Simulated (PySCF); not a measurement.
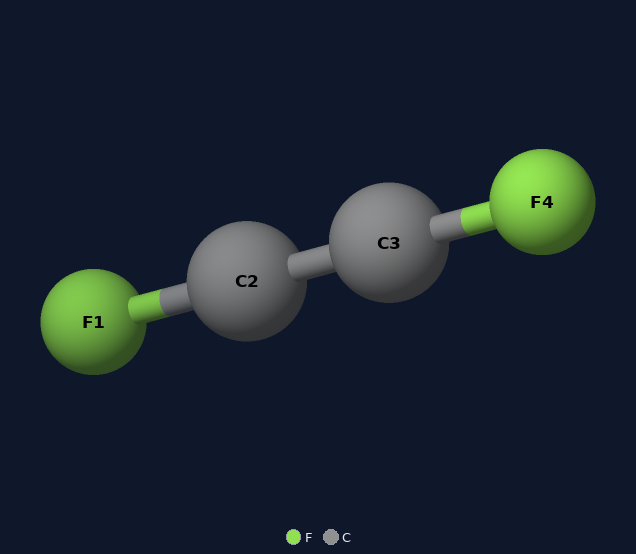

The geometry was computed by an optimisation with PBE0-D3(BJ)/def2-TZVP. No frequency run is at hand to confirm it as a minimum. Properties computed with B97-2/pcJ-2 indirect spin-spin coupling, non-relativistic, gas phase (PySCF 2.14.0). Isotopes: 13C, 19F.

Give the spin–spin coupling constants of these pairs, with the number of bonds between them: F1/C2, C2/C3, C3/F4, F1/C3, F1/F4.

| pair | bonds apart | J (Hz) |
| --- | --- | --- |
| F1, C2 | 1 | −365.9 |
| C2, C3 | 1 | 418.3 |
| C3, F4 | 1 | −366.1 |
| F1, C3 | 2 | 44.2 |
| F1, F4 | 3 | 15.1 |

Density functionals are unreliable for couplings to fluorine, so those rows may be far off.

Run time: the B97-2/pcJ-2 indirect spin-spin coupling run behind this (4 atoms in its input) took 14 s of wall time on one thread of Arm Neoverse N1, with a peak memory of 0.72 GiB. The host was shared with other jobs, which can slow a run.
